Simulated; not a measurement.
Molecular dynamics, with input and output: SnHCl3 (part 1 of 3)

SnHCl3, computed with RKS PBE/def2-SVP.

It belongs to a series of runs on one base structure; here: dynamics from the start. Figures and captions count atoms from 1; the log counts them from 0 in places.

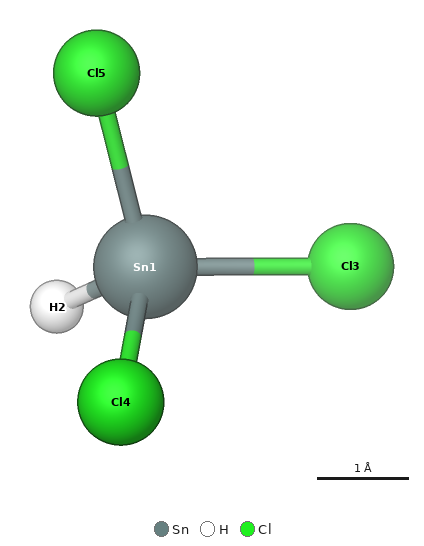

The starting structure (ball-and-stick view, seen at a tilt; atoms are numbered from 1 in the order of the input). Sticks mark near contacts. Bond lengths as drawn: Cl–Sn 2.35 Å and H–Sn 1.72 Å.

**Input**
```yaml
crystal:
  periodic: [false, false, false]
  atoms:
    - { symbol: Sn, position_ang: [0.000399, 0.0, 0.032508] }
    - { symbol: H, position_ang: [0.000413, 0.0, 1.750526] }
    - { symbol: Cl, position_ang: [2.193779, 0.0, -0.816436] }
    - { symbol: Cl, position_ang: [-1.096095, 1.899398, -0.817049] }
    - { symbol: Cl, position_ang: [-1.096095, -1.899398, -0.817049] }
basis:
  gaussian: { orbitals: def2-SVP }
hamiltonian:
  xc: pbe
md:
  timestep: 0.25
  n_steps: 166
  ensemble: nvt_nose_hoover
  temperature: 400.0
  initial_velocities: maxwell_boltzmann
  seed: 587541
  nose_hoover: { tau: 300.0, chain_length: 1 }
```

Machine: 2 threads of Arm Neoverse V2, 24 GiB of memory available, shared host.

Launch command:
```bash
dft run input.yaml --threads 2 --pin off --max-ram 3072MiB --backend cpu --events-out ev --progress --plain --runs-dir out
```

**The program's output**
```
Engine: dft, aarch64-unknown-linux-gnu
Functional definition: PBE
  parameter kappa = 0.804
  parameter beta = 0.06672455060314922
  exchange = pbe_x(kappa = kappa, mu = beta*pi^2/3)
  correlation = pbe_c(beta = beta)
934 factors; their error is unknown
mean field evaluation 1: about -43390.4244 eV, gradient 2.1e1 eV
mean field evaluation 2: about -43388.2470 eV, gradient 3.5e1 eV
mean field evaluation 4: about -43391.6490 eV, gradient 7.2e-1 eV
mean field evaluation 8: about -43391.6159 eV, gradient 4.7e-3 eV
mean field -43391.61593478 eV, -1594.6124737094 hartree, gradient 3.4e-5 eV, S^2 0.000000; 0 other end points of the search recorded, 0 dependent functions left out
the calculation of the forces begins
reference -43391.61597039 eV, -1594.6124750181 hartree; 37, 37 occupied and 48, 48 virtual orbitals, 934 factors
md step     0: t =     0.00 fs  T =   400.0 K  F+E_penalty+E_count = -43391.61593478 eV  E_kin = 0.155112 eV  conserved = -43391.46082278 eV  (25 SCF iters)
these checks for a lower state are left out or cut short: starts, cluster_reference, orbital_swaps, neighbouring_geometries, increment
934 factors; their error is unknown
mean field evaluation 16: about -43391.6512 eV, gradient 1.4e-1 eV
mean field -43391.61589085 eV, -1594.6124720950 hartree, gradient 4.7e-5 eV, S^2 0.000000; 0 other end points of the search recorded, 0 dependent functions left out
the calculation of the forces begins
reference -43391.61592646 eV, -1594.6124734038 hartree; 37, 37 occupied and 48, 48 virtual orbitals, 934 factors
md step     1: t =     0.25 fs  T =   399.9 K  F+E_penalty+E_count = -43391.61589085 eV  E_kin = 0.155068 eV  conserved = -43391.46082275 eV  (18 SCF iters)
[... from here on the SCF iterations and repeated set-up lines of each step are left out, up to the last step ...]
md step     2: t =     0.50 fs  T =   399.6 K  F+E_penalty+E_count = -43391.61577410 eV  E_kin = 0.154951 eV  conserved = -43391.46082269 eV  (18 SCF iters)
md step     3: t =     0.75 fs  T =   399.1 K  F+E_penalty+E_count = -43391.61558551 eV  E_kin = 0.154763 eV  conserved = -43391.46082264 eV  (18 SCF iters)
md step     4: t =     1.00 fs  T =   398.4 K  F+E_penalty+E_count = -43391.61532630 eV  E_kin = 0.154504 eV  conserved = -43391.46082256 eV  (18 SCF iters)
md step     5: t =     1.25 fs  T =   397.6 K  F+E_penalty+E_count = -43391.61499789 eV  E_kin = 0.154175 eV  conserved = -43391.46082246 eV  (18 SCF iters)
md step     6: t =     1.50 fs  T =   396.6 K  F+E_penalty+E_count = -43391.61460190 eV  E_kin = 0.153780 eV  conserved = -43391.46082236 eV  (18 SCF iters)
md step     7: t =     1.75 fs  T =   395.4 K  F+E_penalty+E_count = -43391.61414010 eV  E_kin = 0.153318 eV  conserved = -43391.46082226 eV  (18 SCF iters)
md step     8: t =     2.00 fs  T =   394.0 K  F+E_penalty+E_count = -43391.61361435 eV  E_kin = 0.152792 eV  conserved = -43391.46082214 eV  (18 SCF iters)
md step     9: t =     2.25 fs  T =   392.5 K  F+E_penalty+E_count = -43391.61302651 eV  E_kin = 0.152205 eV  conserved = -43391.46082194 eV  (18 SCF iters)
md step    10: t =     2.50 fs  T =   390.8 K  F+E_penalty+E_count = -43391.61237875 eV  E_kin = 0.151557 eV  conserved = -43391.46082183 eV  (18 SCF iters)
md step    11: t =     2.75 fs  T =   389.0 K  F+E_penalty+E_count = -43391.61167299 eV  E_kin = 0.150851 eV  conserved = -43391.46082171 eV  (18 SCF iters)
md step    12: t =     3.00 fs  T =   387.0 K  F+E_penalty+E_count = -43391.61091119 eV  E_kin = 0.150090 eV  conserved = -43391.46082160 eV  (18 SCF iters)
md step    13: t =     3.25 fs  T =   384.9 K  F+E_penalty+E_count = -43391.61009521 eV  E_kin = 0.149274 eV  conserved = -43391.46082142 eV  (18 SCF iters)
md step    14: t =     3.50 fs  T =   382.7 K  F+E_penalty+E_count = -43391.60922706 eV  E_kin = 0.148406 eV  conserved = -43391.46082132 eV  (18 SCF iters)
md step    15: t =     3.75 fs  T =   380.3 K  F+E_penalty+E_count = -43391.60830843 eV  E_kin = 0.147487 eV  conserved = -43391.46082123 eV  (18 SCF iters)
md step    16: t =     4.00 fs  T =   377.8 K  F+E_penalty+E_count = -43391.60734104 eV  E_kin = 0.146520 eV  conserved = -43391.46082115 eV  (18 SCF iters)
md step    17: t =     4.25 fs  T =   375.2 K  F+E_penalty+E_count = -43391.60632643 eV  E_kin = 0.145506 eV  conserved = -43391.46082106 eV  (18 SCF iters)
md step    18: t =     4.50 fs  T =   372.5 K  F+E_penalty+E_count = -43391.60526614 eV  E_kin = 0.144446 eV  conserved = -43391.46082099 eV  (18 SCF iters)
md step    19: t =     4.75 fs  T =   369.6 K  F+E_penalty+E_count = -43391.60416156 eV  E_kin = 0.143341 eV  conserved = -43391.46082092 eV  (18 SCF iters)
md step    20: t =     5.00 fs  T =   366.7 K  F+E_penalty+E_count = -43391.60301407 eV  E_kin = 0.142194 eV  conserved = -43391.46082085 eV  (18 SCF iters)
md step    21: t =     5.25 fs  T =   363.6 K  F+E_penalty+E_count = -43391.60182495 eV  E_kin = 0.141005 eV  conserved = -43391.46082078 eV  (18 SCF iters)
md step    22: t =     5.50 fs  T =   360.5 K  F+E_penalty+E_count = -43391.60059549 eV  E_kin = 0.139776 eV  conserved = -43391.46082071 eV  (18 SCF iters)
md step    23: t =     5.75 fs  T =   357.2 K  F+E_penalty+E_count = -43391.59932697 eV  E_kin = 0.138507 eV  conserved = -43391.46082064 eV  (18 SCF iters)
md step    24: t =     6.00 fs  T =   353.8 K  F+E_penalty+E_count = -43391.59802072 eV  E_kin = 0.137201 eV  conserved = -43391.46082057 eV  (18 SCF iters)
md step    25: t =     6.25 fs  T =   350.4 K  F+E_penalty+E_count = -43391.59667808 eV  E_kin = 0.135859 eV  conserved = -43391.46082049 eV  (18 SCF iters)
md step    26: t =     6.50 fs  T =   346.8 K  F+E_penalty+E_count = -43391.59530053 eV  E_kin = 0.134482 eV  conserved = -43391.46082041 eV  (18 SCF iters)
md step    27: t =     6.75 fs  T =   343.2 K  F+E_penalty+E_count = -43391.59388962 eV  E_kin = 0.133071 eV  conserved = -43391.46082032 eV  (24 SCF iters)
md step    28: t =     7.00 fs  T =   339.4 K  F+E_penalty+E_count = -43391.59244706 eV  E_kin = 0.131629 eV  conserved = -43391.46082021 eV  (18 SCF iters)
md step    29: t =     7.25 fs  T =   335.6 K  F+E_penalty+E_count = -43391.59097469 eV  E_kin = 0.130157 eV  conserved = -43391.46082010 eV  (18 SCF iters)
md step    30: t =     7.50 fs  T =   331.8 K  F+E_penalty+E_count = -43391.58947452 eV  E_kin = 0.128657 eV  conserved = -43391.46081997 eV  (18 SCF iters)
md step    31: t =     7.75 fs  T =   327.8 K  F+E_penalty+E_count = -43391.58794882 eV  E_kin = 0.127132 eV  conserved = -43391.46081989 eV  (18 SCF iters)
md step    32: t =     8.00 fs  T =   323.9 K  F+E_penalty+E_count = -43391.58639985 eV  E_kin = 0.125584 eV  conserved = -43391.46081974 eV  (18 SCF iters)
md step    33: t =     8.25 fs  T =   319.8 K  F+E_penalty+E_count = -43391.58483021 eV  E_kin = 0.124014 eV  conserved = -43391.46081958 eV  (18 SCF iters)
md step    34: t =     8.50 fs  T =   315.7 K  F+E_penalty+E_count = -43391.58324264 eV  E_kin = 0.122427 eV  conserved = -43391.46081941 eV  (18 SCF iters)
md step    35: t =     8.75 fs  T =   311.6 K  F+E_penalty+E_count = -43391.58164004 eV  E_kin = 0.120826 eV  conserved = -43391.46081924 eV  (19 SCF iters)
md step    36: t =     9.00 fs  T =   307.4 K  F+E_penalty+E_count = -43391.58002543 eV  E_kin = 0.119212 eV  conserved = -43391.46081905 eV  (18 SCF iters)
md step    37: t =     9.25 fs  T =   303.2 K  F+E_penalty+E_count = -43391.57840197 eV  E_kin = 0.117589 eV  conserved = -43391.46081885 eV  (18 SCF iters)
md step    38: t =     9.50 fs  T =   299.0 K  F+E_penalty+E_count = -43391.57677291 eV  E_kin = 0.115961 eV  conserved = -43391.46081865 eV  (18 SCF iters)
md step    39: t =     9.75 fs  T =   294.8 K  F+E_penalty+E_count = -43391.57514158 eV  E_kin = 0.114330 eV  conserved = -43391.46081845 eV  (18 SCF iters)
md step    40: t =    10.00 fs  T =   290.6 K  F+E_penalty+E_count = -43391.57351132 eV  E_kin = 0.112701 eV  conserved = -43391.46081825 eV  (18 SCF iters)
md step    41: t =    10.25 fs  T =   286.4 K  F+E_penalty+E_count = -43391.57188550 eV  E_kin = 0.111076 eV  conserved = -43391.46081804 eV  (18 SCF iters)
md step    42: t =    10.50 fs  T =   282.3 K  F+E_penalty+E_count = -43391.57026743 eV  E_kin = 0.109458 eV  conserved = -43391.46081785 eV  (18 SCF iters)
md step    43: t =    10.75 fs  T =   278.1 K  F+E_penalty+E_count = -43391.56866038 eV  E_kin = 0.107852 eV  conserved = -43391.46081765 eV  (18 SCF iters)
md step    44: t =    11.00 fs  T =   274.0 K  F+E_penalty+E_count = -43391.56706748 eV  E_kin = 0.106260 eV  conserved = -43391.46081747 eV  (18 SCF iters)
md step    45: t =    11.25 fs  T =   270.0 K  F+E_penalty+E_count = -43391.56549178 eV  E_kin = 0.104686 eV  conserved = -43391.46081729 eV  (18 SCF iters)
md step    46: t =    11.50 fs  T =   266.0 K  F+E_penalty+E_count = -43391.56393614 eV  E_kin = 0.103131 eV  conserved = -43391.46081713 eV  (18 SCF iters)
md step    47: t =    11.75 fs  T =   262.0 K  F+E_penalty+E_count = -43391.56240325 eV  E_kin = 0.101599 eV  conserved = -43391.46081698 eV  (18 SCF iters)
md step    48: t =    12.00 fs  T =   258.1 K  F+E_penalty+E_count = -43391.56089559 eV  E_kin = 0.100092 eV  conserved = -43391.46081684 eV  (18 SCF iters)
md step    49: t =    12.25 fs  T =   254.3 K  F+E_penalty+E_count = -43391.55941543 eV  E_kin = 0.098613 eV  conserved = -43391.46081671 eV  (18 SCF iters)
md step    50: t =    12.50 fs  T =   250.6 K  F+E_penalty+E_count = -43391.55796481 eV  E_kin = 0.097164 eV  conserved = -43391.46081661 eV  (18 SCF iters)
md step    51: t =    12.75 fs  T =   246.9 K  F+E_penalty+E_count = -43391.55654554 eV  E_kin = 0.095746 eV  conserved = -43391.46081652 eV  (18 SCF iters)
md step    52: t =    13.00 fs  T =   243.3 K  F+E_penalty+E_count = -43391.55515918 eV  E_kin = 0.094360 eV  conserved = -43391.46081644 eV  (18 SCF iters)
md step    53: t =    13.25 fs  T =   239.9 K  F+E_penalty+E_count = -43391.55380707 eV  E_kin = 0.093009 eV  conserved = -43391.46081637 eV  (18 SCF iters)
md step    54: t =    13.50 fs  T =   236.5 K  F+E_penalty+E_count = -43391.55249044 eV  E_kin = 0.091694 eV  conserved = -43391.46081641 eV  (26 SCF iters)
md step    55: t =    13.75 fs  T =   233.2 K  F+E_penalty+E_count = -43391.55121000 eV  E_kin = 0.090415 eV  conserved = -43391.46081637 eV  (19 SCF iters)
md step    56: t =    14.00 fs  T =   230.0 K  F+E_penalty+E_count = -43391.54996660 eV  E_kin = 0.089172 eV  conserved = -43391.46081634 eV  (18 SCF iters)
md step    57: t =    14.25 fs  T =   226.8 K  F+E_penalty+E_count = -43391.54876076 eV  E_kin = 0.087968 eV  conserved = -43391.46081629 eV  (18 SCF iters)
md step    58: t =    14.50 fs  T =   223.8 K  F+E_penalty+E_count = -43391.54759297 eV  E_kin = 0.086801 eV  conserved = -43391.46081627 eV  (18 SCF iters)
md step    59: t =    14.75 fs  T =   220.9 K  F+E_penalty+E_count = -43391.54646352 eV  E_kin = 0.085673 eV  conserved = -43391.46081626 eV  (18 SCF iters)
md step    60: t =    15.00 fs  T =   218.1 K  F+E_penalty+E_count = -43391.54537265 eV  E_kin = 0.084584 eV  conserved = -43391.46081625 eV  (18 SCF iters)
md step    61: t =    15.25 fs  T =   215.4 K  F+E_penalty+E_count = -43391.54432054 eV  E_kin = 0.083533 eV  conserved = -43391.46081625 eV  (18 SCF iters)
md step    62: t =    15.50 fs  T =   212.8 K  F+E_penalty+E_count = -43391.54330736 eV  E_kin = 0.082521 eV  conserved = -43391.46081624 eV  (18 SCF iters)
md step    63: t =    15.75 fs  T =   210.3 K  F+E_penalty+E_count = -43391.54233327 eV  E_kin = 0.081548 eV  conserved = -43391.46081623 eV  (17 SCF iters)
md step    64: t =    16.00 fs  T =   207.9 K  F+E_penalty+E_count = -43391.54139846 eV  E_kin = 0.080615 eV  conserved = -43391.46081622 eV  (17 SCF iters)
md step    65: t =    16.25 fs  T =   205.6 K  F+E_penalty+E_count = -43391.54050318 eV  E_kin = 0.079721 eV  conserved = -43391.46081620 eV  (17 SCF iters)
md step    66: t =    16.50 fs  T =   203.4 K  F+E_penalty+E_count = -43391.53964773 eV  E_kin = 0.078867 eV  conserved = -43391.46081618 eV  (18 SCF iters)
md step    67: t =    16.75 fs  T =   201.3 K  F+E_penalty+E_count = -43391.53883252 eV  E_kin = 0.078054 eV  conserved = -43391.46081615 eV  (17 SCF iters)
md step    68: t =    17.00 fs  T =   199.3 K  F+E_penalty+E_count = -43391.53805802 eV  E_kin = 0.077281 eV  conserved = -43391.46081611 eV  (18 SCF iters)
md step    69: t =    17.25 fs  T =   197.4 K  F+E_penalty+E_count = -43391.53732482 eV  E_kin = 0.076550 eV  conserved = -43391.46081607 eV  (17 SCF iters)
md step    70: t =    17.50 fs  T =   195.6 K  F+E_penalty+E_count = -43391.53663357 eV  E_kin = 0.075860 eV  conserved = -43391.46081603 eV  (17 SCF iters)
md step    71: t =    17.75 fs  T =   194.0 K  F+E_penalty+E_count = -43391.53598502 eV  E_kin = 0.075213 eV  conserved = -43391.46081598 eV  (17 SCF iters)
md step    72: t =    18.00 fs  T =   192.4 K  F+E_penalty+E_count = -43391.53537998 eV  E_kin = 0.074610 eV  conserved = -43391.46081593 eV  (17 SCF iters)
md step    73: t =    18.25 fs  T =   191.0 K  F+E_penalty+E_count = -43391.53481929 eV  E_kin = 0.074051 eV  conserved = -43391.46081588 eV  (17 SCF iters)
md step    74: t =    18.50 fs  T =   189.6 K  F+E_penalty+E_count = -43391.53430383 eV  E_kin = 0.073538 eV  conserved = -43391.46081583 eV  (17 SCF iters)
md step    75: t =    18.75 fs  T =   188.4 K  F+E_penalty+E_count = -43391.53383446 eV  E_kin = 0.073070 eV  conserved = -43391.46081578 eV  (18 SCF iters)
md step    76: t =    19.00 fs  T =   187.3 K  F+E_penalty+E_count = -43391.53341199 eV  E_kin = 0.072650 eV  conserved = -43391.46081573 eV  (17 SCF iters)
md step    77: t =    19.25 fs  T =   186.4 K  F+E_penalty+E_count = -43391.53303716 eV  E_kin = 0.072277 eV  conserved = -43391.46081569 eV  (17 SCF iters)
md step    78: t =    19.50 fs  T =   185.5 K  F+E_penalty+E_count = -43391.53271061 eV  E_kin = 0.071952 eV  conserved = -43391.46081566 eV  (17 SCF iters)
md step    79: t =    19.75 fs  T =   184.8 K  F+E_penalty+E_count = -43391.53243283 eV  E_kin = 0.071677 eV  conserved = -43391.46081565 eV  (17 SCF iters)
md step    80: t =    20.00 fs  T =   184.3 K  F+E_penalty+E_count = -43391.53220411 eV  E_kin = 0.071450 eV  conserved = -43391.46081564 eV  (18 SCF iters)
md step    81: t =    20.25 fs  T =   183.8 K  F+E_penalty+E_count = -43391.53202456 eV  E_kin = 0.071273 eV  conserved = -43391.46081565 eV  (18 SCF iters)
md step    82: t =    20.50 fs  T =   183.5 K  F+E_penalty+E_count = -43391.53189405 eV  E_kin = 0.071144 eV  conserved = -43391.46081568 eV  (18 SCF iters)
md step    83: t =    20.75 fs  T =   183.3 K  F+E_penalty+E_count = -43391.53181220 eV  E_kin = 0.071065 eV  conserved = -43391.46081572 eV  (18 SCF iters)
md step    84: t =    21.00 fs  T =   183.2 K  F+E_penalty+E_count = -43391.53177833 eV  E_kin = 0.071033 eV  conserved = -43391.46081578 eV  (26 SCF iters)
md step    85: t =    21.25 fs  T =   183.2 K  F+E_penalty+E_count = -43391.53179153 eV  E_kin = 0.071049 eV  conserved = -43391.46081586 eV  (17 SCF iters)
md step    86: t =    21.50 fs  T =   183.4 K  F+E_penalty+E_count = -43391.53185057 eV  E_kin = 0.071110 eV  conserved = -43391.46081595 eV  (17 SCF iters)
md step    87: t =    21.75 fs  T =   183.7 K  F+E_penalty+E_count = -43391.53195398 eV  E_kin = 0.071216 eV  conserved = -43391.46081607 eV  (17 SCF iters)
md step    88: t =    22.00 fs  T =   184.0 K  F+E_penalty+E_count = -43391.53210001 eV  E_kin = 0.071364 eV  conserved = -43391.46081619 eV  (17 SCF iters)
md step    89: t =    22.25 fs  T =   184.5 K  F+E_penalty+E_count = -43391.53228667 eV  E_kin = 0.071553 eV  conserved = -43391.46081633 eV  (17 SCF iters)
md step    90: t =    22.50 fs  T =   185.1 K  F+E_penalty+E_count = -43391.53251177 eV  E_kin = 0.071781 eV  conserved = -43391.46081649 eV  (17 SCF iters)
md step    91: t =    22.75 fs  T =   185.8 K  F+E_penalty+E_count = -43391.53277293 eV  E_kin = 0.072045 eV  conserved = -43391.46081665 eV  (18 SCF iters)
md step    92: t =    23.00 fs  T =   186.6 K  F+E_penalty+E_count = -43391.53306762 eV  E_kin = 0.072342 eV  conserved = -43391.46081682 eV  (17 SCF iters)
md step    93: t =    23.25 fs  T =   187.4 K  F+E_penalty+E_count = -43391.53339323 eV  E_kin = 0.072670 eV  conserved = -43391.46081699 eV  (17 SCF iters)
md step    94: t =    23.50 fs  T =   188.3 K  F+E_penalty+E_count = -43391.53374704 eV  E_kin = 0.073027 eV  conserved = -43391.46081717 eV  (17 SCF iters)
md step    95: t =    23.75 fs  T =   189.3 K  F+E_penalty+E_count = -43391.53412636 eV  E_kin = 0.073409 eV  conserved = -43391.46081735 eV  (17 SCF iters)
md step    96: t =    24.00 fs  T =   190.4 K  F+E_penalty+E_count = -43391.53452850 eV  E_kin = 0.073814 eV  conserved = -43391.46081752 eV  (18 SCF iters)
```

Timing: the PBE/def2-SVP dynamics run behind this (5 atoms in its input) took 2.7 min of wall time on 2 threads of Arm Neoverse V2. The machine was shared, so the time is rough. The program was a development build.
